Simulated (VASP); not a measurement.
# CoPdO2: structure and properties in VASP, part 2 of 11

Aim: relax CoPdO2, then compute properties on the relaxed cell. The start is a computed cell from the Materials Project.

VASP 6.6.1, plane waves and PAW; the level of theory is named at each step.

So far. Step 2 (Magnetic order: ferromagnetic): The moments fall under 0.1 μB, and the mesh shows no gap.

### 3. Magnetic order: antiferromagnetic, q = (0, 0, 1/2)

This step: PBEsol, DFT+U (Co d 3 eV), spin-polarised from an antiferromagnetic start; plane waves and PAW (Co, Pd, O) (VASP 6.6.1).

System of this step: CoPdO2. Symmetry: R-3m, No. 166, trigonal system. Conventional cell: a = 2.863 Å, b = 2.863 Å, c = 17.873 Å, α = 90.00°, β = 90.00°, γ = 120.00°. Nearest to Co lie 6 O at 1.92 Å. Nearest to Pd lie 2 O at 2.01 Å. Nearest to O lie 3 Co at 1.92 Å and 1 Pd at 2.01 Å. Farther neighbours and most contacts between anions are not listed.

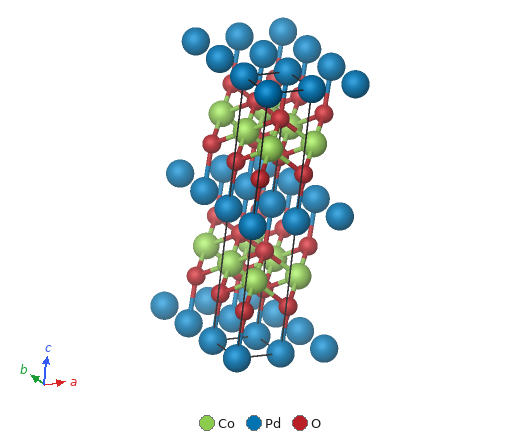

The cell of this step (cobalt green, palladium blue, oxygen red). Bonds to atoms that aren't drawn are left out. 2×3×1 cells are drawn. Some periodic images of atoms are drawn too.

Next, a pattern with opposite moments, which needs a doubled cell; q is given in the reciprocal vectors of the primitive cell.

File INCAR:

```
SYSTEM = CoPdO2
PREC = Accurate
ENCUT = 520
EDIFF = 1E-06
NELM = 100
ISMEAR = 0
SIGMA = 0.05
LREAL = .FALSE.
ALGO = Normal
GGA = PS
NBANDS = 43
ISPIN = 2
MAGMOM = 2 -2 0 0 0 0 0 0
LDAU = .TRUE.
LDAUTYPE = 2
LDAUL = 2 -1 -1
LDAUU = 3 0 0
LDAUJ = 0 0 0
LDAUPRINT = 1
LASPH = .TRUE.
LMAXMIX = 4
LORBIT = 11
LWAVE = .FALSE.
LCHARG = .FALSE.
KPAR = 8
ISIF = 2
```

File POSCAR:

```
CoPdO2
1.0
    1.4316899074      2.4797596602      0.0000000000
   -1.4316899074      2.4797596602      0.0000000000
    0.0000000000     -3.3063462136     11.9155431526
Co Pd O
2 2 4
Direct
    0.5000000000      0.5000000000      0.2500000000
    0.5000000000      0.5000000000      0.7500000000
    0.0000000000      0.0000000000      0.0000000000
    0.0000000000      0.0000000000      0.5000000000
    0.8875240000      0.8875240000      0.3312860000
    0.8875240000      0.8875240000      0.8312860000
    0.1124760000      0.1124760000      0.1687140000
    0.1124760000      0.1124760000      0.6687140000
```

File KPOINTS:

```
Automatic mesh
0
Gamma
9 9 9
0 0 0
```

The projector-augmented-wave data sets are Co, Pd and O (PBE family, release 64).

On the command line:

```bash
mpirun -np 8 vasp_std
```

Output:

```text
[banner, memory and clock lines left out]
running    8 mpi-ranks, on    1 nodes
 distrk:  each k-point on    1 cores,    8 groups
 distr:  one band on    1 cores,    1 groups

 POSCAR found type information on POSCAR CoPdO
 POSCAR found :  3 types and       8 ions
 [... a notice as in an earlier step ...]

 [... a notice as in an earlier step ...]

 LDA part: xc-table for (Slater+PW92), standard interpolation
 POSCAR, INCAR and KPOINTS ok, starting setup
 FFT: planning ... GRIDC
 FFT: planning ... GRID_SOFT
 FFT: planning ... GRID
 WAVECAR not read
 entering main loop
       N       E                     dE             d eps       ncg     rms          rms(c)
DAV:   1     0.635746253714E+03    0.63575E+03   -0.29262E+04 14620   0.163E+03
DAV:   2     0.166148492260E+02   -0.61913E+03   -0.56169E+03 15802   0.416E+02
DAV:   3    -0.571051740192E+02   -0.73720E+02   -0.69653E+02 15809   0.158E+02
DAV:   4    -0.595643545117E+02   -0.24592E+01   -0.24315E+01 17028   0.307E+01
DAV:   5    -0.596250289792E+02   -0.60674E-01   -0.60620E-01 17573   0.482E+00    0.451E+01
DAV:   6    -0.889970224668E+02   -0.29372E+02   -0.21943E+02 19018   0.194E+02    0.101E+02
DAV:   7    -0.598078843529E+02    0.29189E+02   -0.40689E+01 19643   0.753E+01    0.463E+01
DAV:   8    -0.534703441196E+02    0.63375E+01   -0.35467E+01 20287   0.109E+02    0.300E+01
DAV:   9    -0.520309541289E+02    0.14394E+01   -0.40112E+01 21936   0.454E+01    0.278E+01
DAV:  10    -0.510528846897E+02    0.97807E+00   -0.13717E+00 21269   0.138E+01    0.203E+01
DAV:  11    -0.498034309693E+02    0.12495E+01   -0.72301E+00 21498   0.264E+01    0.660E+00
DAV:  12    -0.498007173153E+02    0.27137E-02   -0.38309E-01 15586   0.385E+00    0.690E+00
DAV:  13    -0.499309662635E+02   -0.13025E+00   -0.16678E-01 18877   0.531E+00    0.879E+00
DAV:  14    -0.498502036050E+02    0.80763E-01   -0.56721E-02 21912   0.165E+00    0.881E+00
DAV:  15    -0.500024537063E+02   -0.15225E+00   -0.32689E-01 21588   0.298E+00    0.815E+00
DAV:  16    -0.499805877413E+02    0.21866E-01   -0.12403E-02 19730   0.984E-01    0.832E+00
DAV:  17    -0.498245387814E+02    0.15605E+00   -0.93875E-01 19636   0.643E+00    0.610E+00
DAV:  18    -0.500776844373E+02   -0.25315E+00   -0.36878E-01 22646   0.549E+00    0.427E+00
DAV:  19    -0.502259365647E+02   -0.14825E+00   -0.20027E-01 23601   0.595E+00    0.187E+00
DAV:  20    -0.502248783613E+02    0.10582E-02   -0.38510E-02 21207   0.263E+00    0.133E+00
DAV:  21    -0.502127624967E+02    0.12116E-01   -0.17823E-02 22568   0.204E+00    0.727E-01
DAV:  22    -0.502118026694E+02    0.95983E-03   -0.16469E-02 20559   0.127E+00    0.852E-01
DAV:  23    -0.502119675172E+02   -0.16485E-03   -0.12817E-03 20372   0.248E-01    0.758E-01
DAV:  24    -0.502122249937E+02   -0.25748E-03   -0.51365E-03 21223   0.779E-01    0.616E-01
DAV:  25    -0.502120161265E+02    0.20887E-03   -0.84715E-04 21198   0.454E-01    0.420E-01
DAV:  26    -0.502120408656E+02   -0.24739E-04   -0.56229E-04 21723   0.150E-01    0.229E-01
DAV:  27    -0.502121143275E+02   -0.73462E-04   -0.24200E-04 20833   0.187E-01    0.825E-02
DAV:  28    -0.502121097275E+02    0.46000E-05   -0.62659E-05 21083   0.784E-02    0.661E-02
DAV:  29    -0.502121085840E+02    0.11435E-05   -0.49812E-05 23087   0.796E-02    0.299E-02
DAV:  30    -0.502121091991E+02   -0.61509E-06   -0.34436E-05 20266   0.311E-02    0.249E-02
DAV:  31    -0.502121091892E+02    0.99108E-08   -0.16540E-06  9118   0.166E-02
   1 F= -.50212109E+02 E0= -.50206891E+02  d E =-.104368E-01  mag=     0.0000
```

It took 2.3 min on 8 MPI ranks of AMD EPYC 9R45, shared host; peak memory 4.6 GiB.

OUTCAR, selected parts (step 3):

```text
  LATTYP: Found a trigonal (rhomboedric) cell.
 ALAT       =    12.0296778819
 COS(alpha) =     0.9716717383

The static configuration has the point symmetry D_3d.

 Found     85 irreducible k-points:

   k-points           NKPTS =     85   k-points in BZ     NKDIM =     85   number of bands    NBANDS=     43

   dimension x,y,z NGX =    24 NGY =   24 NGZ =   96
   dimension x,y,z NGXF=    48 NGYF=   48 NGZF=  192

   ENCUT  =  520.0 eV  38.22 Ry    6.18 a.u.   5.32  5.32 22.99*2*pi/ulx,y,z

   NELECT =      62.0000    total number of electrons

atom =   1  type =  1  l = 2

 onsite density matrix

spin component  1

  0.8786  0.0000 -0.0000  0.1040  0.0000
  0.0000  0.8330 -0.0000 -0.0000  0.1040
 -0.0000 -0.0000  0.9716 -0.0000 -0.0000
  0.1040 -0.0000 -0.0000  0.8330  0.0000
  0.0000  0.1040 -0.0000  0.0000  0.8786

spin component  2

  0.6753  0.0000  0.0000  0.3106  0.0000
  0.0000  0.6171 -0.0000  0.0000  0.3106
  0.0000 -0.0000  0.3465  0.0000 -0.0000
  0.3106  0.0000  0.0000  0.6171 -0.0000
  0.0000  0.3106 -0.0000 -0.0000  0.6753

 occupancies and eigenvectors

  o =  0.3342  v =  0.0000  0.0000  0.0000  0.0000  0.0000  0.0000  0.7394 -0.0000  0.0000 -0.6733      0.0000  0.0000  0.0000  0.0000  0.0000  0.0000  0.0000  0.0000  0.0000  0.0000
  o =  0.3342  v =  0.0000  0.0000  0.0000  0.0000  0.0000 -0.6733  0.0000  0.0000  0.7394  0.0000      0.0000  0.0000  0.0000  0.0000  0.0000  0.0000  0.0000  0.0000  0.0000  0.0000
  o =  0.3465  v =  0.0000  0.0000  0.0000  0.0000  0.0000  0.0000 -0.0000 -1.0000  0.0000  0.0000      0.0000  0.0000  0.0000  0.0000  0.0000  0.0000  0.0000  0.0000  0.0000  0.0000
  o =  0.7493  v =  0.0000 -0.7791  0.0000  0.0000  0.6269  0.0000  0.0000  0.0000  0.0000  0.0000      0.0000  0.0000  0.0000  0.0000  0.0000  0.0000  0.0000  0.0000  0.0000  0.0000
  o =  0.7493  v = -0.6269  0.0000 -0.0000  0.7791  0.0000  0.0000  0.0000  0.0000  0.0000  0.0000      0.0000  0.0000  0.0000  0.0000  0.0000  0.0000  0.0000  0.0000  0.0000  0.0000
  o =  0.9582  v =  0.0000  0.0000  0.0000  0.0000  0.0000  0.0000 -0.6733  0.0000  0.0000 -0.7394      0.0000  0.0000  0.0000  0.0000  0.0000  0.0000  0.0000  0.0000  0.0000  0.0000
  o =  0.9582  v =  0.0000  0.0000  0.0000  0.0000  0.0000 -0.7394  0.0000 -0.0000 -0.6733 -0.0000      0.0000  0.0000  0.0000  0.0000  0.0000  0.0000  0.0000  0.0000  0.0000  0.0000
  o =  0.9623  v =  0.0000 -0.6269 -0.0000  0.0000 -0.7791  0.0000  0.0000  0.0000  0.0000  0.0000      0.0000  0.0000  0.0000  0.0000  0.0000  0.0000  0.0000  0.0000  0.0000  0.0000
  o =  0.9623  v = -0.7791  0.0000  0.0000 -0.6269 -0.0000  0.0000  0.0000  0.0000  0.0000  0.0000      0.0000  0.0000  0.0000  0.0000  0.0000  0.0000  0.0000  0.0000  0.0000  0.0000
  o =  0.9716  v =  0.0000 -0.0000  1.0000  0.0000 -0.0000  0.0000  0.0000  0.0000  0.0000  0.0000      0.0000  0.0000  0.0000  0.0000  0.0000  0.0000  0.0000  0.0000  0.0000  0.0000

atom =   2  type =  1  l = 2

 onsite density matrix

spin component  1

  0.6753  0.0000 -0.0000  0.3106 -0.0000
  0.0000  0.6171 -0.0000  0.0000  0.3106
 -0.0000 -0.0000  0.3465  0.0000 -0.0000
  0.3106  0.0000  0.0000  0.6171  0.0000
 -0.0000  0.3106 -0.0000  0.0000  0.6753

spin component  2

  0.8786 -0.0000 -0.0000  0.1040  0.0000
 -0.0000  0.8330 -0.0000 -0.0000  0.1040
 -0.0000 -0.0000  0.9716 -0.0000 -0.0000
  0.1040 -0.0000 -0.0000  0.8330 -0.0000
  0.0000  0.1040 -0.0000 -0.0000  0.8786

 occupancies and eigenvectors

  o =  0.3342  v =  0.0000  0.7394 -0.0000 -0.0000 -0.6733  0.0000  0.0000  0.0000  0.0000  0.0000      0.0000  0.0000  0.0000  0.0000  0.0000  0.0000  0.0000  0.0000  0.0000  0.0000
  o =  0.3342  v = -0.6733  0.0000 -0.0000  0.7394 -0.0000  0.0000  0.0000  0.0000  0.0000  0.0000      0.0000  0.0000  0.0000  0.0000  0.0000  0.0000  0.0000  0.0000  0.0000  0.0000
  o =  0.3465  v =  0.0000  0.0000  1.0000 -0.0000 -0.0000  0.0000  0.0000  0.0000  0.0000  0.0000      0.0000  0.0000  0.0000  0.0000  0.0000  0.0000  0.0000  0.0000  0.0000  0.0000
  o =  0.7493  v =  0.0000  0.0000  0.0000  0.0000  0.0000  0.0000  0.7791 -0.0000  0.0000 -0.6269      0.0000  0.0000  0.0000  0.0000  0.0000  0.0000  0.0000  0.0000  0.0000  0.0000
  o =  0.7493  v =  0.0000  0.0000  0.0000  0.0000  0.0000  0.6269  0.0000  0.0000 -0.7791 -0.0000      0.0000  0.0000  0.0000  0.0000  0.0000  0.0000  0.0000  0.0000  0.0000  0.0000
  o =  0.9582  v =  0.0000  0.6733 -0.0000  0.0000  0.7394  0.0000  0.0000  0.0000  0.0000  0.0000      0.0000  0.0000  0.0000  0.0000  0.0000  0.0000  0.0000  0.0000  0.0000  0.0000
  o =  0.9582  v = -0.7394  0.0000  0.0000 -0.6733  0.0000  0.0000  0.0000  0.0000  0.0000  0.0000      0.0000  0.0000  0.0000  0.0000  0.0000  0.0000  0.0000  0.0000  0.0000  0.0000
  o =  0.9623  v =  0.0000  0.0000  0.0000  0.0000  0.0000  0.0000 -0.6269 -0.0000  0.0000 -0.7791      0.0000  0.0000  0.0000  0.0000  0.0000  0.0000  0.0000  0.0000  0.0000  0.0000
  o =  0.9623  v =  0.0000  0.0000  0.0000  0.0000  0.0000 -0.7791  0.0000  0.0000 -0.6269 -0.0000      0.0000  0.0000  0.0000  0.0000  0.0000  0.0000  0.0000  0.0000  0.0000  0.0000
  o =  0.9716  v =  0.0000  0.0000  0.0000  0.0000  0.0000  0.0000  0.0000 -1.0000  0.0000  0.0000      0.0000  0.0000  0.0000  0.0000  0.0000  0.0000  0.0000  0.0000  0.0000  0.0000

 E-fermi :   7.3300

 spin component 1
 k-point     1 :       0.0000    0.0000    0.0000
  band No.  band energies     occupation
    ...
     27       5.0435      1.00000
     28       5.8159      1.00000
     29       5.8159      1.00000
     30       6.6540      1.00000
     31       6.6540      1.00000
     32       7.6295      0.00000
     33       8.4047      0.00000
     34       8.4047      0.00000
     35      10.1375      0.00000
     36      10.1375      0.00000
    ...

 k-point     2 :       0.1111    0.0000   -0.0000
  band No.  band energies     occupation
    ...
     27       5.2724      1.00000
     28       5.6271      1.00000
     29       5.9289      1.00000
     30       6.5048      1.00000
     31       6.5893      1.00000
     32       7.6667      0.00000
     33       8.0592      0.00000
     34       8.3346      0.00000
     35       9.8080      0.00000
     36      10.0755      0.00000
    ...

 k-point     3 :       0.2222   -0.0000   -0.0000
  band No.  band energies     occupation
    ...
     27       5.6669      1.00000
     28       5.6786      1.00000
     29       6.1835      1.00000
     30       6.1879      1.00000
     31       6.3624      1.00000
     32       7.3836      0.06485
     33       7.6893      0.00000
     34       8.2232      0.00000
     35       9.3181      0.00000
     36       9.9657      0.00000
    ...

 k-point     4 :       0.3333   -0.0000   -0.0000
  band No.  band energies     occupation
    ...
     28       6.2635      1.00000
     29       6.4004      1.00000
     30       6.4066      1.00000
     31       6.5005      1.00000
     32       6.9937      1.00000
     33       7.6495      0.00000
     34       8.1960      0.00000
     35       9.1800      0.00000
     36       9.9203      0.00000
     37      10.8451      0.00000
    ...

  Total       -0.1662301     -0.1662301     -3.4907583      0.0000000     -0.0000000      0.0000000
  in kB       -3.1478771     -3.1478771    -66.1040343      0.0000000     -0.0000000      0.0000000
  external PRESSURE =     -24.1332629 kB  Pullay stress =       0.0000000 kB

  energy-cutoff  :      520.00
  volume of cell :       84.61
      direct lattice vectors                 reciprocal lattice vectors
     1.431689907  2.479759660  0.000000000     0.349237637  0.201632444  0.055949331
    -1.431689907  2.479759660  0.000000000    -0.349237637  0.201632444  0.055949331
     0.000000000 -3.306346214 11.915543153     0.000000000  0.000000000  0.083923996

 POSITION                                       TOTAL-FORCE (eV/Angst)
 -----------------------------------------------------------------------------------
      0.00000      1.65317      2.97889        -0.000000      0.000000     -0.000000
      0.00000      0.00000      8.93666         0.000000      0.000000     -0.000000
      0.00000      0.00000      0.00000        -0.000000      0.000000     -0.000000
      0.00000     -1.65317      5.95777        -0.000000      0.000000     -0.000000
      0.00000      3.30635      3.94745        -0.000000      0.000000      0.294724
      0.00000      1.65317      9.90522        -0.000000      0.000000      0.294724
      0.00000      0.00000      2.01032        -0.000000     -0.000000     -0.294724
      0.00000     -1.65317      7.96809        -0.000000     -0.000000     -0.294724
 -----------------------------------------------------------------------------------
    total drift:                               -0.000000      0.000000     -0.000000

  FREE ENERGIE OF THE ION-ELECTRON SYSTEM (eV)
  ---------------------------------------------------
  free  energy   TOTEN  =       -50.2121091892 eV

  energy  without entropy=      -50.2016724070  energy(sigma->0) =      -50.20689080

 total charge
# of ion       s       p       d       tot
------------------------------------------
    1        0.426   0.649   7.290   8.365
    2        0.426   0.649   7.290   8.365
    3        0.449   0.451   8.445   9.344
    4        0.449   0.451   8.445   9.344
    5        1.565   3.409   0.000   4.974
    6        1.565   3.409   0.000   4.974
    7        1.565   3.409   0.000   4.974
    8        1.565   3.409   0.000   4.974
--------------------------------------------------
tot          8.011  15.837  31.469  55.317

 magnetization (x)
# of ion       s       p       d       tot
------------------------------------------
    1        0.010   0.013   1.464   1.487
    2       -0.010  -0.013  -1.464  -1.487
    3        0.000   0.000   0.000   0.000
    4        0.000   0.000   0.000   0.000
    5        0.011  -0.084   0.000  -0.073
    6       -0.011   0.084   0.000   0.073
    7        0.011  -0.084   0.000  -0.073
    8       -0.011   0.084   0.000   0.073
--------------------------------------------------
tot          0.000   0.000   0.000   0.000

[... 1 part as in an earlier step ...]

[... 6 further parts left out ...]
```

At this level the cell is under a tension of 2.4 GPa, so at these settings it is away from equilibrium.

This step gave:

* SCF cycles: 31
* electrons: 62
* bands: 43
* free energy (TOTEN): -50.2121 eV
* energy at zero smearing: -50.2069 eV
* Fermi energy: 7.33 eV
* pressure: -2.413 GPa

Spin moment in the PAW sphere by atom:

```csv
atom,spin moment in the PAW sphere (μB)
Co1,1.49
Co2,-1.49
Pd3,0.00
Pd4,0.00
O5,-0.07
O6,0.07
O7,-0.07
O8,0.07
```

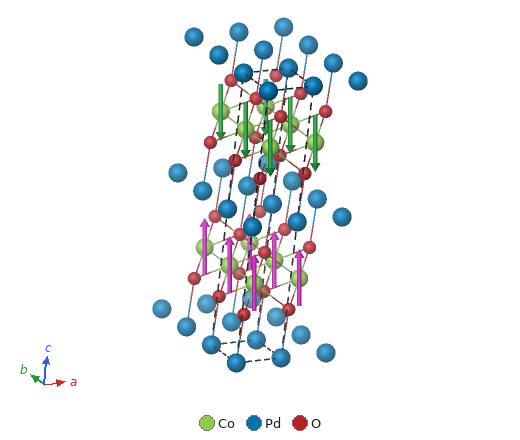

Spin moment in the PAW sphere as arrows, the longest 1.49 μB. Up and down stand for the sign. Arrows give size and sign along the axis of quantisation, drawn up and down the page. The two directions have two colours. Bonds to atoms that aren't drawn are left out. 2×3×1 cells are drawn. Some periodic images of atoms are drawn too.

Force by atom:

```csv
atom,x (eV/Å),y (eV/Å),z (eV/Å),size
Co1,0.000,0.000,0.000,0.000
Co2,0.000,0.000,0.000,0.000
Pd3,0.000,0.000,0.000,0.000
Pd4,0.000,0.000,0.000,0.000
O5,0.000,0.000,0.295,0.295
O6,0.000,0.000,0.295,0.295
O7,0.000,0.000,-0.295,0.295
O8,0.000,0.000,-0.295,0.295
```

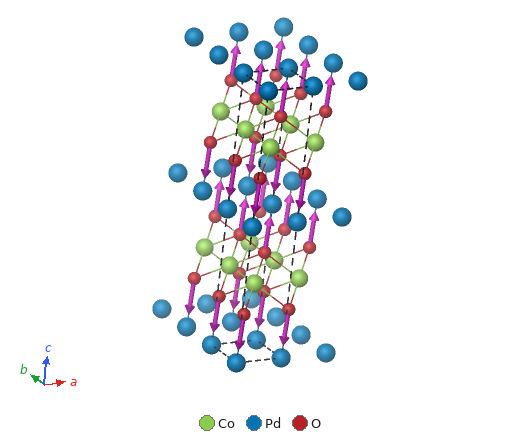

Force as arrows, the longest 0.295 eV/Å. Bonds to atoms that aren't drawn are left out. 2×3×1 cells are drawn. Some periodic images of atoms are drawn too.

The energy lies +165.9 meV an atom from the first pattern. The run ends antiferromagnetic with a largest moment of 1.49 μB, and the mesh shows no gap.

(Continued in part 3 of 11.)

[Lines on the potential files, build, host, timing and source positions are cut from VASP's logs without a mark.]

[Logs are printed without paths, hosts, clocks, repeated set-up lines and the standing remarks that a program may print on its own settings, such as how far it seeks lower states.]

[Hosts, paths, dates, database ids (printed as entryN), source tags and the programs' standing remarks are cut or masked in the printed files.]

[A measured line is paired with the nearest computed mode of its activity, which favours agreement.]

[In band tables of VASP the shares of atoms and orbitals are scaled to a sum of 1 inside the atoms' spheres.]
